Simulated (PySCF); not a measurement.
Run report: C₂H₉OP₃, excited-state calculation

The run: excited-state calculation of C₂H₉OP₃, SMILES C[P@@](=O)(P)CP. Method and program: TDDFT B3LYP/def2-SVPD, vertical, gas phase, core orbitals frozen in the response (PySCF 2.14.0).

The geometry comes from this level: GFN2-xTB.

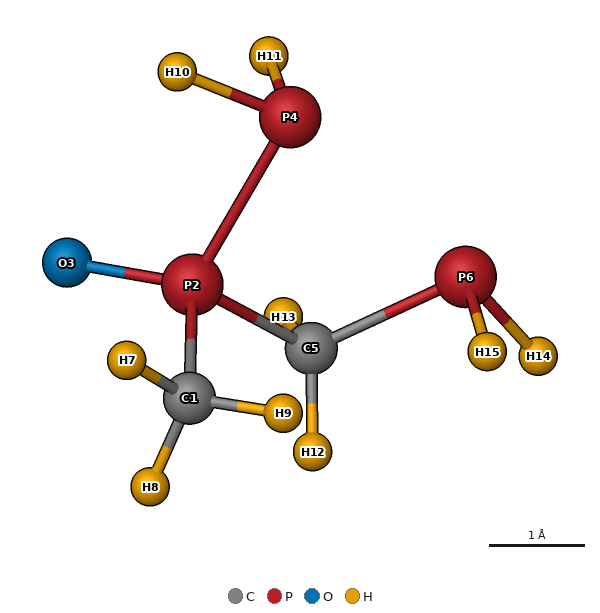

Fig. 1: The structure as given in the input (ball-and-stick view, seen at a tilt; atoms are numbered from 1 in the order of the input). Bond lengths as drawn: C–H 1.09 Å, C–P 1.83 to 1.85 Å, H–P 1.39 to 1.40 Å, O–P 1.47 Å and P–P 2.19 Å.

### Key numbers

| quantity | value |
| --- | --- |
| outcome | converged |
| total energy | −1180.549856 hartree |
| HOMO | −6.86 eV |
| LUMO | −0.52 eV |
| dipole moment | 3.54 D |
| mean polarisability | 104.83 a.u. |
| lowest singlet excitation | 5.61 eV |
| hardware | 1 CPU thread, shared host |
| wall time | 58 s |
| peak memory | 0.85 GiB |

### Input
```
{"job": {"kind": "uv", "xc": "B3LYP", "basis": "def2-SVPD", "nstates": 8, "ntriplets": 3}, "charge": 0, "multiplicity": 1}
C     -1.725056    -0.574017     0.300592
P     -0.544917     0.036209    -0.964008
O     -1.022469    -0.151154    -2.342722
P     -0.057374     2.089710    -0.387971
C      1.043412    -0.833568    -0.584856
P      2.007512     0.251443     0.563618
H     -2.655375    -0.022141     0.174075
H     -1.915954    -1.628794     0.109224
H     -1.345212    -0.430102     1.308389
H     -1.192561     2.558418    -1.051354
H      0.731519     2.215344    -1.529363
H      0.859719    -1.830695    -0.179662
H      1.583585    -0.928977    -1.531579
H      2.972569    -0.707285     0.885059
H      1.256187    -0.036403     1.702991
```

The first line tells a small driver script what to run in PySCF; the rest is the geometry in Å.

Run as:
```bash
OMP_NUM_THREADS=1 python <driver script> task.json out
```

### Log
```
coarse grid: 13712 points
cycle   1  E = -1180.2138897262  dE =  7.274e-01  |g| = 9.492e-01  |ddm| = 5.737e+00
cycle   2  E = -1178.9716836258  dE =  1.242e+00  |g| = 2.483e+00  |ddm| = 4.191e+00
cycle   3  E = -1180.3869845047  dE = -1.415e+00  |g| = 2.489e-01  |ddm| = 3.861e+00
cycle   4  E = -1180.3998189645  dE = -1.283e-02  |g| = 1.406e-01  |ddm| = 5.802e-01
cycle   5  E = -1180.4048079043  dE = -4.989e-03  |g| = 2.332e-02  |ddm| = 2.181e-01
cycle   6  E = -1180.4049704286  dE = -1.625e-04  |g| = 9.560e-03  |ddm| = 5.085e-02
cycle   7  E = -1180.4049943934  dE = -2.396e-05  |g| = 1.900e-03  |ddm| = 1.567e-02
cycle   8  E = -1180.4049954000  dE = -1.007e-06  |g| = 4.205e-04  |ddm| = 4.134e-03
final grid: 117752 points
cycle   9  E = -1180.5498513690  dE = -2.521e-05  |g| = 4.262e-03  |ddm| = 9.917e-02
cycle  10  E = -1180.5498434085  dE =  7.960e-06  |g| = 7.334e-03  |ddm| = 1.438e-02
cycle  11  E = -1180.5498554999  dE = -1.209e-05  |g| = 1.334e-03  |ddm| = 8.609e-03
cycle  12  E = -1180.5498558563  dE = -3.565e-07  |g| = 1.452e-04  |ddm| = 1.367e-03
cycle  13  E = -1180.5498558612  dE = -4.896e-09  |g| = 8.243e-05  |ddm| = 4.021e-04
cycle  14  E = -1180.5498558633  dE = -2.098e-09  |g| = 1.972e-05  |ddm| = 1.583e-04
cycle  15  E = -1180.5498558634  dE = -1.012e-10  |g| = 4.950e-06  |ddm| = 4.134e-05
```

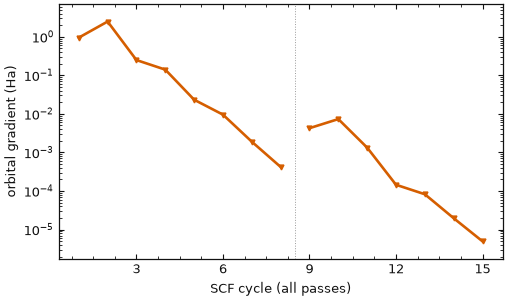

Fig. 2: Convergence of the self-consistent field: orbital gradient against the SCF cycle. The dotted line marks the change from a coarse to the final integration grid. The first 8 cycles use a coarse grid, the final grid takes over at cycle 9, and the field converges after 15 cycles in all.

```
converged SCF energy = -1180.5498558634

Static polarisability (au): isotropic 104.831, principal 90.445 107.635 116.411

Singlet excitations
state   eV       nm        f      main configurations
  1   5.6100    221.0   0.06213   H->L 0.76, H->L+1 0.12
  2   5.6893    217.9   0.00818   H->L+1 0.82, H->L 0.15
  3   6.0628    204.5   0.01910   H-1->L 0.59, H->L+2 0.20, H-2->L 0.14
  4   6.1053    203.1   0.06374   H->L+2 0.66, H-1->L 0.17
  5   6.2220    199.3   0.07823   H-2->L 0.74, H-1->L 0.17
  6   6.3662    194.8   0.04921   H-1->L+1 0.90
  7   6.4312    192.8   0.00868   H-2->L+1 0.87
  8   6.5236    190.1   0.02268   H->L+3 0.82

Triplet excitations (Tamm-Dancoff, eV): 4.7387 5.1525 5.3477
```

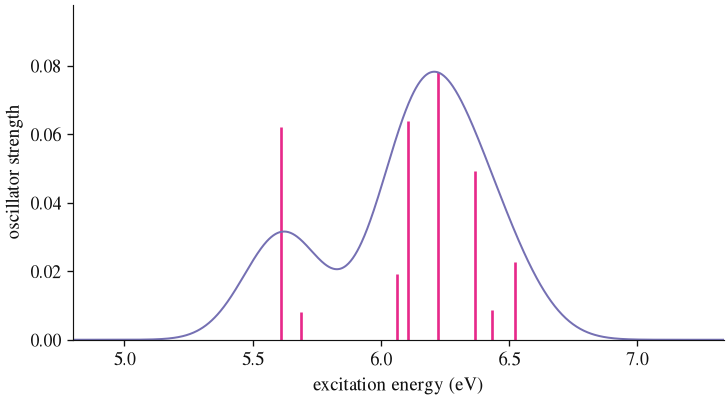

Fig. 3: Computed excitations as sticks (degenerate states added up, dark ones marked on the axis), with a Gaussian envelope of 0.35 eV full width at half maximum, scaled to the tallest. Of the 8 states the lowest lies at 5.61 eV (f = 0.062); the strongest line is at 6.22 eV, or 199 nm (f = 0.078).

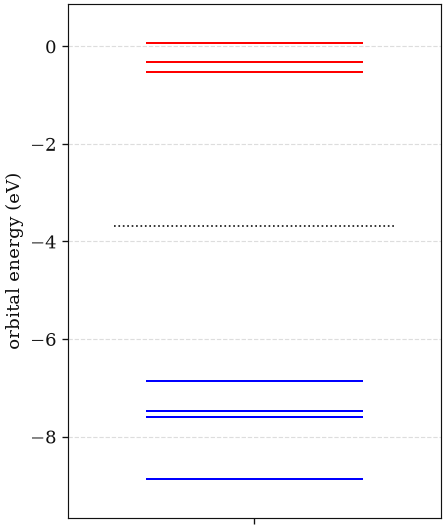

Fig. 4: Orbital energies near the frontier; the dotted line parts filled from empty levels, and levels within 0.02 eV of each other stand side by side. Highest filled −6.86 eV, lowest empty −0.52 eV, 6.34 eV apart.

Hardware: one thread of Arm Neoverse N1. The machine was shared with other jobs.
